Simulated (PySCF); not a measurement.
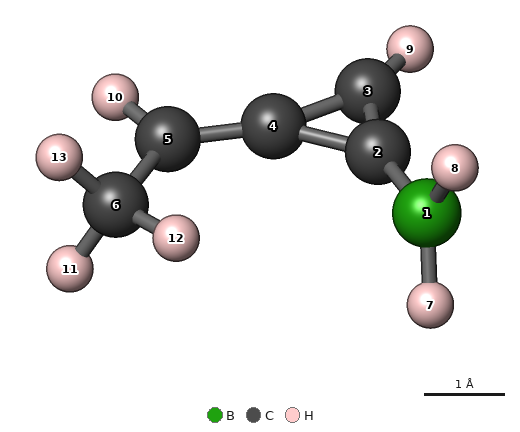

Starting structure of C5H7B. The picture is a ball-and-stick view, seen from a free direction.

The start comes from GFN2-xTB. Its atoms were then displaced at random by about 0.01 Å.

These are results of PySCF, PBE0-D3(BJ)/def2-SVP geometry optimisation, gas phase, not measurements.

```xyz
13

B     2.0795   -1.0278   -0.1611
C     1.4098    0.3332   -0.0927
C     1.2304    1.6601   -0.0577
C     0.0711    0.9365    0.0179
C    -1.2505    0.6997    0.1137
C    -1.8568   -0.6615    0.1047
H     2.0215   -1.6101   -1.1656
H     2.5757   -1.4598    0.7805
H     1.7219    2.6153   -0.1157
H    -1.9349    1.5338    0.2511
H    -2.5416   -0.7807   -0.7296
H    -1.0671   -1.4204    0.0354
H    -2.4530   -0.8351    1.0087
```

### Where does the relaxation end?

The largest move after the best rigid fit is that of H8, 0.13 Å. By element the largest moves are H 0.13 Å, C 0.05 Å, B 0.04 Å. Near-neighbour distances that change, for instance: B1–H8 1.149 → 1.207 Å, B1–H7 1.163 → 1.208 Å, C3–C4 1.369 → 1.406 Å, C2–C4 1.472 → 1.490 Å. Bond angles that change, for instance: H7–B1–H8 122.8° → 120.1°, C4–C5–H10 119.5° → 117.2°, H11–C6–H12 109.2° → 107.2°. Over 12 geometry steps the energy falls by 14.2 kJ/mol.

Final geometry:

```xyz
13

B     2.0971   -0.9951   -0.1631
C     1.4224    0.3492   -0.0515
C     1.2429    1.6685   -0.0269
C     0.0514    0.9250    0.0363
C    -1.2571    0.6954    0.1260
C    -1.8849   -0.6622    0.1029
H     1.9685   -1.6308   -1.1824
H     2.7020   -1.4643    0.7706
H     1.7435    2.6276   -0.1495
H    -1.9111    1.5671    0.2380
H    -2.5419   -0.8024   -0.7731
H    -1.1192   -1.4533    0.0663
H    -2.5078   -0.8417    0.9960
```

After the run, drawn alike:

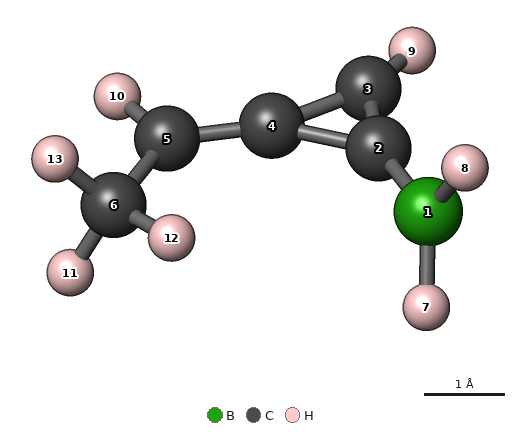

The PBE0-D3(BJ)/def2-SVP geometry optimisation behind this (13 atoms in its input) needed 64 s (wall time) on one thread of Arm Neoverse V1, with a peak memory of 0.51 GiB. The host was shared with other jobs.
